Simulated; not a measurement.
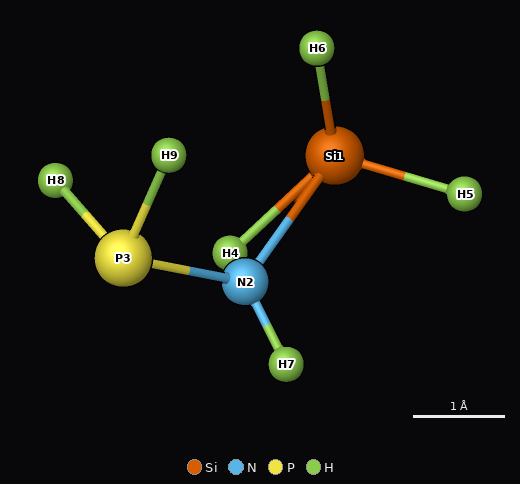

*The starting structure (ball-and-stick view, seen at a tilt; atoms are numbered from 1 in the order of the input).*

SiPNH$_{6}$: molecular dynamics (part 1 of 3)

- system: SiPNH$_{6}$
- method: RKS r2SCAN-D4/def2-SVP

It belongs to a series of runs on one base structure; here: dynamics from the highest image of the converged band. Figures and captions count atoms from 1; the log counts them from 0 in places.

Input file
```yaml
crystal:
  periodic: [false, false, false]
  atoms:
    - { symbol: Si, position_ang: [-0.720716, 0.768164, -1.052746] }
    - { symbol: "N", position_ang: [0.688926, -0.324511, -0.248596] }
    - { symbol: P, position_ang: [0.632107, -1.072359, 1.328755] }
    - { symbol: H, position_ang: [-0.193451, -0.754464, -1.202047] }
    - { symbol: H, position_ang: [0.053223, 1.925185, -1.62555] }
    - { symbol: H, position_ang: [-1.406473, 1.312951, 0.170536] }
    - { symbol: H, position_ang: [1.627801, -0.236866, -0.641415] }
    - { symbol: H, position_ang: [-0.660669, -1.676662, 1.167443] }
    - { symbol: H, position_ang: [0.067749, 0.012162, 2.086521] }
basis:
  gaussian: { orbitals: def2-SVP }
hamiltonian:
  xc: r2scan
  dispersion: d4
md:
  timestep: 0.5
  n_steps: 200
  ensemble: nve
  temperature: 300.0
  initial_velocities: maxwell_boltzmann
  seed: 6539
```

Launched with:
```bash
dft run input.yaml --threads 2 --pin off --max-ram 3072MiB --backend cpu --events-out ev --progress --plain --runs-dir out
```

The program's output
```
Engine: dft, x86_64-unknown-linux-gnu
Functional definition: r2SCAN
  parameter k0 = 0.174
  parameter k1 = 0.065
  parameter a1 = 4.9479
  exchange = r2scan_x(k0 = k0, k1 = k1, a1 = a1)
  correlation = r2scan_c
923 factors; their error is unknown
mean field evaluation 1: about -18737.5176 eV, gradient 4.9e1 eV
mean field evaluation 2: about -18714.3189 eV, gradient 1.0e2 eV
mean field evaluation 4: about -18742.3102 eV, gradient 7.3e0 eV
mean field evaluation 8: about -18742.5391 eV, gradient 4.6e-2 eV
mean field evaluation 16: about -18742.4887 eV, gradient 4.7e-5 eV
mean field -18742.48870667 eV, -688.7737558549 hartree, gradient 4.7e-5 eV, S^2 0.000000; 0 other end points of the search recorded, 0 dependent functions left out
the calculation of the forces begins
reference -18742.48871610 eV, -688.7737562016 hartree; 21, 21 occupied and 59, 59 virtual orbitals, 923 factors
md step     0: t =     0.00 fs  T =   300.0 K  F+E_penalty+E_count = -18742.53172692 eV  E_kin = 0.271446 eV  conserved = -18742.26028092 eV  (26 SCF iters)
these checks for a lower state are left out or cut short: starts, cluster_reference, orbital_swaps, neighbouring_geometries, increment
923 factors; their error is unknown
mean field -18742.48200420 eV, -688.7735095436 hartree, gradient 8.2e-6 eV, S^2 0.000000; 0 other end points of the search recorded, 0 dependent functions left out
the calculation of the forces begins
reference -18742.48201363 eV, -688.7735098904 hartree; 21, 21 occupied and 59, 59 virtual orbitals, 923 factors
md step     1: t =     0.50 fs  T =   292.8 K  F+E_penalty+E_count = -18742.52509759 eV  E_kin = 0.264954 eV  conserved = -18742.26014341 eV  (31 SCF iters)
[... from here on the SCF iterations and repeated set-up lines of each step are left out, up to the last step ...]
md step     2: t =     1.00 fs  T =   273.3 K  F+E_penalty+E_count = -18742.50713497 eV  E_kin = 0.247272 eV  conserved = -18742.25986274 eV  (31 SCF iters)
md step     3: t =     1.50 fs  T =   246.0 K  F+E_penalty+E_count = -18742.48213474 eV  E_kin = 0.222603 eV  conserved = -18742.25953196 eV  (31 SCF iters)
md step     4: t =     2.00 fs  T =   216.6 K  F+E_penalty+E_count = -18742.45524490 eV  E_kin = 0.196009 eV  conserved = -18742.25923605 eV  (31 SCF iters)
md step     5: t =     2.50 fs  T =   190.2 K  F+E_penalty+E_count = -18742.43110436 eV  E_kin = 0.172066 eV  conserved = -18742.25903789 eV  (32 SCF iters)
md step     6: t =     3.00 fs  T =   170.0 K  F+E_penalty+E_count = -18742.41283111 eV  E_kin = 0.153860 eV  conserved = -18742.25897149 eV  (32 SCF iters)
md step     7: t =     3.50 fs  T =   157.4 K  F+E_penalty+E_count = -18742.40147274 eV  E_kin = 0.142434 eV  conserved = -18742.25903889 eV  (31 SCF iters)
md step     8: t =     4.00 fs  T =   151.2 K  F+E_penalty+E_count = -18742.39598643 eV  E_kin = 0.136780 eV  conserved = -18742.25920640 eV  (30 SCF iters)
md step     9: t =     4.50 fs  T =   148.5 K  F+E_penalty+E_count = -18742.39379979 eV  E_kin = 0.134395 eV  conserved = -18742.25940505 eV  (31 SCF iters)
md step    10: t =     5.00 fs  T =   146.3 K  F+E_penalty+E_count = -18742.39191521 eV  E_kin = 0.132371 eV  conserved = -18742.25954451 eV  (31 SCF iters)
md step    11: t =     5.50 fs  T =   142.3 K  F+E_penalty+E_count = -18742.38830516 eV  E_kin = 0.128756 eV  conserved = -18742.25954888 eV  (31 SCF iters)
md step    12: t =     6.00 fs  T =   136.6 K  F+E_penalty+E_count = -18742.38303897 eV  E_kin = 0.123634 eV  conserved = -18742.25940513 eV  (31 SCF iters)
md step    13: t =     6.50 fs  T =   131.8 K  F+E_penalty+E_count = -18742.37841412 eV  E_kin = 0.119220 eV  conserved = -18742.25919395 eV  (31 SCF iters)
md step    14: t =     7.00 fs  T =   131.1 K  F+E_penalty+E_count = -18742.37768593 eV  E_kin = 0.118628 eV  conserved = -18742.25905773 eV  (31 SCF iters)
md step    15: t =     7.50 fs  T =   136.8 K  F+E_penalty+E_count = -18742.38292367 eV  E_kin = 0.123820 eV  conserved = -18742.25910344 eV  (31 SCF iters)
md step    16: t =     8.00 fs  T =   148.2 K  F+E_penalty+E_count = -18742.39342020 eV  E_kin = 0.134101 eV  conserved = -18742.25931914 eV  (29 SCF iters)
md step    17: t =     8.50 fs  T =   161.7 K  F+E_penalty+E_count = -18742.40589099 eV  E_kin = 0.146314 eV  conserved = -18742.25957686 eV  (32 SCF iters)
md step    18: t =     9.00 fs  T =   173.1 K  F+E_penalty+E_count = -18742.41637871 eV  E_kin = 0.156650 eV  conserved = -18742.25972887 eV  (30 SCF iters)
md step    19: t =     9.50 fs  T =   179.9 K  F+E_penalty+E_count = -18742.42250981 eV  E_kin = 0.162815 eV  conserved = -18742.25969477 eV  (30 SCF iters)
md step    20: t =    10.00 fs  T =   182.7 K  F+E_penalty+E_count = -18742.42476544 eV  E_kin = 0.165278 eV  conserved = -18742.25948782 eV  (30 SCF iters)
md step    21: t =    10.50 fs  T =   184.7 K  F+E_penalty+E_count = -18742.42633905 eV  E_kin = 0.167156 eV  conserved = -18742.25918274 eV  (30 SCF iters)
md step    22: t =    11.00 fs  T =   191.4 K  F+E_penalty+E_count = -18742.43201209 eV  E_kin = 0.173141 eV  conserved = -18742.25887084 eV  (30 SCF iters)
md step    23: t =    11.50 fs  T =   207.9 K  F+E_penalty+E_count = -18742.44672025 eV  E_kin = 0.188091 eV  conserved = -18742.25862974 eV  (29 SCF iters)
md step    24: t =    12.00 fs  T =   238.5 K  F+E_penalty+E_count = -18742.47430535 eV  E_kin = 0.215796 eV  conserved = -18742.25850978 eV  (29 SCF iters)
md step    25: t =    12.50 fs  T =   285.3 K  F+E_penalty+E_count = -18742.51670224 eV  E_kin = 0.258174 eV  conserved = -18742.25852778 eV  (29 SCF iters)
md step    26: t =    13.00 fs  T =   348.1 K  F+E_penalty+E_count = -18742.57366997 eV  E_kin = 0.315005 eV  conserved = -18742.25866460 eV  (28 SCF iters)
md step    27: t =    13.50 fs  T =   424.7 K  F+E_penalty+E_count = -18742.64311510 eV  E_kin = 0.384249 eV  conserved = -18742.25886651 eV  (28 SCF iters)
md step    28: t =    14.00 fs  T =   511.6 K  F+E_penalty+E_count = -18742.72199351 eV  E_kin = 0.462945 eV  conserved = -18742.25904859 eV  (28 SCF iters)
md step    29: t =    14.50 fs  T =   606.3 K  F+E_penalty+E_count = -18742.80767308 eV  E_kin = 0.548555 eV  conserved = -18742.25911843 eV  (28 SCF iters, 3 dispersion substeps)
md step    30: t =    15.00 fs  T =   707.7 K  F+E_penalty+E_count = -18742.89938213 eV  E_kin = 0.640363 eV  conserved = -18742.25901867 eV  (28 SCF iters, 3 dispersion substeps)
md step    31: t =    15.50 fs  T =   818.2 K  F+E_penalty+E_count = -18742.99906970 eV  E_kin = 0.740291 eV  conserved = -18742.25877859 eV  (28 SCF iters, 3 dispersion substeps)
md step    32: t =    16.00 fs  T =   942.0 K  F+E_penalty+E_count = -18743.11091758 eV  E_kin = 0.852384 eV  conserved = -18742.25853393 eV  (28 SCF iters, 3 dispersion substeps)
md step    33: t =    16.50 fs  T =  1084.0 K  F+E_penalty+E_count = -18743.23927505 eV  E_kin = 0.980804 eV  conserved = -18742.25847151 eV  (27 SCF iters, 3 dispersion substeps)
md step    34: t =    17.00 fs  T =  1245.8 K  F+E_penalty+E_count = -18743.38589350 eV  E_kin = 1.127181 eV  conserved = -18742.25871249 eV  (27 SCF iters, 3 dispersion substeps)
md step    35: t =    17.50 fs  T =  1424.5 K  F+E_penalty+E_count = -18743.54815160 eV  E_kin = 1.288921 eV  conserved = -18742.25923073 eV  (27 SCF iters, 3 dispersion substeps)
md step    36: t =    18.00 fs  T =  1613.1 K  F+E_penalty+E_count = -18743.71944996 eV  E_kin = 1.459571 eV  conserved = -18742.25987927 eV  (27 SCF iters, 3 dispersion substeps)
md step    37: t =    18.50 fs  T =  1802.4 K  F+E_penalty+E_count = -18743.89134601 eV  E_kin = 1.630846 eV  conserved = -18742.26050022 eV  (27 SCF iters, 3 dispersion substeps)
md step    38: t =    19.00 fs  T =  1983.7 K  F+E_penalty+E_count = -18744.05589356 eV  E_kin = 1.794896 eV  conserved = -18742.26099706 eV  (27 SCF iters, 3 dispersion substeps)
md step    39: t =    19.50 fs  T =  2150.4 K  F+E_penalty+E_count = -18744.20705455 eV  E_kin = 1.945705 eV  conserved = -18742.26134964 eV  (27 SCF iters, 3 dispersion substeps)
md step    40: t =    20.00 fs  T =  2298.1 K  F+E_penalty+E_count = -18744.34093988 eV  E_kin = 2.079359 eV  conserved = -18742.26158100 eV  (27 SCF iters, 3 dispersion substeps)
md step    41: t =    20.50 fs  T =  2424.4 K  F+E_penalty+E_count = -18744.45536941 eV  E_kin = 2.193640 eV  conserved = -18742.26172912 eV  (27 SCF iters, 3 dispersion substeps)
md step    42: t =    21.00 fs  T =  2528.0 K  F+E_penalty+E_count = -18744.54918205 eV  E_kin = 2.287345 eV  conserved = -18742.26183733 eV  (29 SCF iters, 3 dispersion substeps)
md step    43: t =    21.50 fs  T =  2607.9 K  F+E_penalty+E_count = -18744.62156280 eV  E_kin = 2.359636 eV  conserved = -18742.26192656 eV  (29 SCF iters, 3 dispersion substeps)
md step    44: t =    22.00 fs  T =  2663.1 K  F+E_penalty+E_count = -18744.67166749 eV  E_kin = 2.409659 eV  conserved = -18742.26200852 eV  (29 SCF iters, 3 dispersion substeps)
md step    45: t =    22.50 fs  T =  2692.7 K  F+E_penalty+E_count = -18744.69846629 eV  E_kin = 2.436383 eV  conserved = -18742.26208340 eV  (28 SCF iters, 3 dispersion substeps)
md step    46: t =    23.00 fs  T =  2695.3 K  F+E_penalty+E_count = -18744.70089733 eV  E_kin = 2.438793 eV  conserved = -18742.26210393 eV  (28 SCF iters, 3 dispersion substeps)
md step    47: t =    23.50 fs  T =  2670.8 K  F+E_penalty+E_count = -18744.67858285 eV  E_kin = 2.416568 eV  conserved = -18742.26201476 eV  (28 SCF iters, 3 dispersion substeps)
md step    48: t =    24.00 fs  T =  2620.4 K  F+E_penalty+E_count = -18744.63275326 eV  E_kin = 2.370984 eV  conserved = -18742.26176898 eV  (28 SCF iters, 3 dispersion substeps)
md step    49: t =    24.50 fs  T =  2548.2 K  F+E_penalty+E_count = -18744.56698533 eV  E_kin = 2.305624 eV  conserved = -18742.26136179 eV  (28 SCF iters, 3 dispersion substeps)
md step    50: t =    25.00 fs  T =  2460.5 K  F+E_penalty+E_count = -18744.48722477 eV  E_kin = 2.226348 eV  conserved = -18742.26087688 eV  (28 SCF iters, 3 dispersion substeps)
md step    51: t =    25.50 fs  T =  2365.2 K  F+E_penalty+E_count = -18744.40052530 eV  E_kin = 2.140059 eV  conserved = -18742.26046669 eV  (28 SCF iters, 3 dispersion substeps)
md step    52: t =    26.00 fs  T =  2268.4 K  F+E_penalty+E_count = -18744.31278771 eV  E_kin = 2.052523 eV  conserved = -18742.26026516 eV  (28 SCF iters, 3 dispersion substeps)
md step    53: t =    26.50 fs  T =  2173.4 K  F+E_penalty+E_count = -18744.22678738 eV  E_kin = 1.966494 eV  conserved = -18742.26029312 eV  (28 SCF iters, 3 dispersion substeps)
md step    54: t =    27.00 fs  T =  2079.3 K  F+E_penalty+E_count = -18744.14186255 eV  E_kin = 1.881416 eV  conserved = -18742.26044676 eV  (28 SCF iters, 3 dispersion substeps)
md step    55: t =    27.50 fs  T =  1983.7 K  F+E_penalty+E_count = -18744.05544824 eV  E_kin = 1.794871 eV  conserved = -18742.26057764 eV  (28 SCF iters, 3 dispersion substeps)
md step    56: t =    28.00 fs  T =  1884.0 K  F+E_penalty+E_count = -18743.96530796 eV  E_kin = 1.704720 eV  conserved = -18742.26058754 eV  (28 SCF iters, 3 dispersion substeps)
md step    57: t =    28.50 fs  T =  1780.0 K  F+E_penalty+E_count = -18743.87107426 eV  E_kin = 1.610615 eV  conserved = -18742.26045898 eV  (26 SCF iters, 3 dispersion substeps)
md step    58: t =    29.00 fs  T =  1673.7 K  F+E_penalty+E_count = -18743.77458320 eV  E_kin = 1.514355 eV  conserved = -18742.26022824 eV  (28 SCF iters, 3 dispersion substeps)
md step    59: t =    29.50 fs  T =  1568.7 K  F+E_penalty+E_count = -18743.67931355 eV  E_kin = 1.419356 eV  conserved = -18742.25995790 eV  (28 SCF iters, 3 dispersion substeps)
md step    60: t =    30.00 fs  T =  1469.6 K  F+E_penalty+E_count = -18743.58942366 eV  E_kin = 1.329719 eV  conserved = -18742.25970418 eV  (28 SCF iters, 3 dispersion substeps)
md step    61: t =    30.50 fs  T =  1380.7 K  F+E_penalty+E_count = -18743.50883871 eV  E_kin = 1.249329 eV  conserved = -18742.25950955 eV  (28 SCF iters, 3 dispersion substeps)
md step    62: t =    31.00 fs  T =  1305.4 K  F+E_penalty+E_count = -18743.44055637 eV  E_kin = 1.181153 eV  conserved = -18742.25940308 eV  (28 SCF iters, 3 dispersion substeps)
md step    63: t =    31.50 fs  T =  1245.4 K  F+E_penalty+E_count = -18743.38622565 eV  E_kin = 1.126834 eV  conserved = -18742.25939125 eV  (28 SCF iters, 3 dispersion substeps)
md step    64: t =    32.00 fs  T =  1200.9 K  F+E_penalty+E_count = -18743.34606362 eV  E_kin = 1.086599 eV  conserved = -18742.25946481 eV  (28 SCF iters, 3 dispersion substeps)
md step    65: t =    32.50 fs  T =  1170.9 K  F+E_penalty+E_count = -18743.31906742 eV  E_kin = 1.059483 eV  conserved = -18742.25958491 eV  (28 SCF iters, 3 dispersion substeps)
md step    66: t =    33.00 fs  T =  1153.7 K  F+E_penalty+E_count = -18743.30359507 eV  E_kin = 1.043905 eV  conserved = -18742.25969011 eV  (28 SCF iters, 3 dispersion substeps)
md step    67: t =    33.50 fs  T =  1147.8 K  F+E_penalty+E_count = -18743.29827817 eV  E_kin = 1.038546 eV  conserved = -18742.25973204 eV  (27 SCF iters, 3 dispersion substeps)
md step    68: t =    34.00 fs  T =  1152.7 K  F+E_penalty+E_count = -18743.30276132 eV  E_kin = 1.043030 eV  conserved = -18742.25973112 eV  (28 SCF iters, 3 dispersion substeps)
md step    69: t =    34.50 fs  T =  1168.9 K  F+E_penalty+E_count = -18743.31741734 eV  E_kin = 1.057625 eV  conserved = -18742.25979229 eV  (28 SCF iters, 3 dispersion substeps)
md step    70: t =    35.00 fs  T =  1195.5 K  F+E_penalty+E_count = -18743.34176485 eV  E_kin = 1.081706 eV  conserved = -18742.26005848 eV  (28 SCF iters, 3 dispersion substeps)
md step    71: t =    35.50 fs  T =  1228.8 K  F+E_penalty+E_count = -18743.37244369 eV  E_kin = 1.111867 eV  conserved = -18742.26057697 eV  (28 SCF iters, 3 dispersion substeps)
md step    72: t =    36.00 fs  T =  1261.4 K  F+E_penalty+E_count = -18743.40256514 eV  E_kin = 1.141341 eV  conserved = -18742.26122435 eV  (28 SCF iters, 3 dispersion substeps)
md step    73: t =    36.50 fs  T =  1284.1 K  F+E_penalty+E_count = -18743.42363075 eV  E_kin = 1.161899 eV  conserved = -18742.26173156 eV  (28 SCF iters, 3 dispersion substeps)
md step    74: t =    37.00 fs  T =  1290.6 K  F+E_penalty+E_count = -18743.42953758 eV  E_kin = 1.167726 eV  conserved = -18742.26181144 eV  (28 SCF iters, 3 dispersion substeps)
md step    75: t =    37.50 fs  T =  1281.4 K  F+E_penalty+E_count = -18743.42071862 eV  E_kin = 1.159395 eV  conserved = -18742.26132348 eV  (28 SCF iters, 3 dispersion substeps)
md step    76: t =    38.00 fs  T =  1266.2 K  F+E_penalty+E_count = -18743.40607906 eV  E_kin = 1.145714 eV  conserved = -18742.26036501 eV  (27 SCF iters, 3 dispersion substeps)
md step    77: t =    38.50 fs  T =  1262.0 K  F+E_penalty+E_count = -18743.40117622 eV  E_kin = 1.141860 eV  conserved = -18742.25931654 eV  (28 SCF iters, 3 dispersion substeps)
md step    78: t =    39.00 fs  T =  1286.1 K  F+E_penalty+E_count = -18743.42236621 eV  E_kin = 1.163672 eV  conserved = -18742.25869424 eV  (28 SCF iters, 3 dispersion substeps)
md step    79: t =    39.50 fs  T =  1348.6 K  F+E_penalty+E_count = -18743.47910073 eV  E_kin = 1.220218 eV  conserved = -18742.25888243 eV  (28 SCF iters, 3 dispersion substeps)
md step    80: t =    40.00 fs  T =  1446.2 K  F+E_penalty+E_count = -18743.56839116 eV  E_kin = 1.308514 eV  conserved = -18742.25987721 eV  (28 SCF iters, 3 dispersion substeps)
md step    81: t =    40.50 fs  T =  1562.4 K  F+E_penalty+E_count = -18743.67494083 eV  E_kin = 1.413648 eV  conserved = -18742.26129241 eV  (28 SCF iters, 3 dispersion substeps)
md step    82: t =    41.00 fs  T =  1673.5 K  F+E_penalty+E_count = -18743.77684487 eV  E_kin = 1.514240 eV  conserved = -18742.26260451 eV  (28 SCF iters, 3 dispersion substeps)
md step    83: t =    41.50 fs  T =  1757.2 K  F+E_penalty+E_count = -18743.85334829 eV  E_kin = 1.589912 eV  conserved = -18742.26343658 eV  (28 SCF iters, 3 dispersion substeps)
md step    84: t =    42.00 fs  T =  1798.0 K  F+E_penalty+E_count = -18743.89057998 eV  E_kin = 1.626910 eV  conserved = -18742.26366994 eV  (28 SCF iters, 3 dispersion substeps)
md step    85: t =    42.50 fs  T =  1790.7 K  F+E_penalty+E_count = -18743.88365116 eV  E_kin = 1.620286 eV  conserved = -18742.26336556 eV  (28 SCF iters, 3 dispersion substeps)
md step    86: t =    43.00 fs  T =  1738.8 K  F+E_penalty+E_count = -18743.83599064 eV  E_kin = 1.573318 eV  conserved = -18742.26267270 eV  (28 SCF iters, 3 dispersion substeps)
md step    87: t =    43.50 fs  T =  1652.8 K  F+E_penalty+E_count = -18743.75725281 eV  E_kin = 1.495490 eV  conserved = -18742.26176301 eV  (28 SCF iters, 3 dispersion substeps)
md step    88: t =    44.00 fs  T =  1547.1 K  F+E_penalty+E_count = -18743.66069519 eV  E_kin = 1.399867 eV  conserved = -18742.26082820 eV  (28 SCF iters, 3 dispersion substeps)
md step    89: t =    44.50 fs  T =  1436.9 K  F+E_penalty+E_count = -18743.56019724 eV  E_kin = 1.300138 eV  conserved = -18742.26005918 eV  (28 SCF iters, 3 dispersion substeps)
md step    90: t =    45.00 fs  T =  1334.8 K  F+E_penalty+E_count = -18743.46730094 eV  E_kin = 1.207716 eV  conserved = -18742.25958507 eV  (28 SCF iters, 3 dispersion substeps)
md step    91: t =    45.50 fs  T =  1248.6 K  F+E_penalty+E_count = -18743.38917926 eV  E_kin = 1.129770 eV  conserved = -18742.25940968 eV  (28 SCF iters, 3 dispersion substeps)
md step    92: t =    46.00 fs  T =  1181.5 K  F+E_penalty+E_count = -18743.32848201 eV  E_kin = 1.069063 eV  conserved = -18742.25941867 eV  (28 SCF iters, 3 dispersion substeps)
md step    93: t =    46.50 fs  T =  1133.4 K  F+E_penalty+E_count = -18743.28501620 eV  E_kin = 1.025558 eV  conserved = -18742.25945844 eV  (28 SCF iters, 3 dispersion substeps)
md step    94: t =    47.00 fs  T =  1103.8 K  F+E_penalty+E_count = -18743.25815035 eV  E_kin = 0.998730 eV  conserved = -18742.25942013 eV  (28 SCF iters, 3 dispersion substeps)
md step    95: t =    47.50 fs  T =  1093.3 K  F+E_penalty+E_count = -18743.24854055 eV  E_kin = 0.989267 eV  conserved = -18742.25927353 eV  (28 SCF iters, 3 dispersion substeps)
md step    96: t =    48.00 fs  T =  1104.7 K  F+E_penalty+E_count = -18743.25857635 eV  E_kin = 0.999526 eV  conserved = -18742.25905029 eV  (27 SCF iters, 3 dispersion substeps)
md step    97: t =    48.50 fs  T =  1141.7 K  F+E_penalty+E_count = -18743.29182851 eV  E_kin = 1.033010 eV  conserved = -18742.25881808 eV  (28 SCF iters, 3 dispersion substeps)
md step    98: t =    49.00 fs  T =  1208.3 K  F+E_penalty+E_count = -18743.35195080 eV  E_kin = 1.093294 eV  conserved = -18742.25865701 eV  (28 SCF iters, 3 dispersion substeps)
md step    99: t =    49.50 fs  T =  1307.2 K  F+E_penalty+E_count = -18743.44138768 eV  E_kin = 1.182743 eV  conserved = -18742.25864448 eV  (28 SCF iters, 3 dispersion substeps)
md step   100: t =    50.00 fs  T =  1438.2 K  F+E_penalty+E_count = -18743.56017119 eV  E_kin = 1.301334 eV  conserved = -18742.25883692 eV  (28 SCF iters, 3 dispersion substeps)
md step   101: t =    50.50 fs  T =  1598.0 K  F+E_penalty+E_count = -18743.70512057 eV  E_kin = 1.445870 eV  conserved = -18742.25925102 eV  (28 SCF iters, 3 dispersion substeps)
md step   102: t =    51.00 fs  T =  1779.2 K  F+E_penalty+E_count = -18743.86971929 eV  E_kin = 1.609864 eV  conserved = -18742.25985532 eV  (28 SCF iters, 3 dispersion substeps)
md step   103: t =    51.50 fs  T =  1971.8 K  F+E_penalty+E_count = -18744.04467945 eV  E_kin = 1.784101 eV  conserved = -18742.26057798 eV  (28 SCF iters, 3 dispersion substeps)
md step   104: t =    52.00 fs  T =  2163.6 K  F+E_penalty+E_count = -18744.21898371 eV  E_kin = 1.957659 eV  conserved = -18742.26132514 eV  (28 SCF iters, 3 dispersion substeps)
```

The r2SCAN-D4/def2-SVP dynamics run behind this (9 atoms in its input) needed 6.6 min on 2 threads of AMD EPYC 7R43 (Zen 3), with a peak memory of 0.17 GiB. The host was shared with other jobs. The program was a development build.
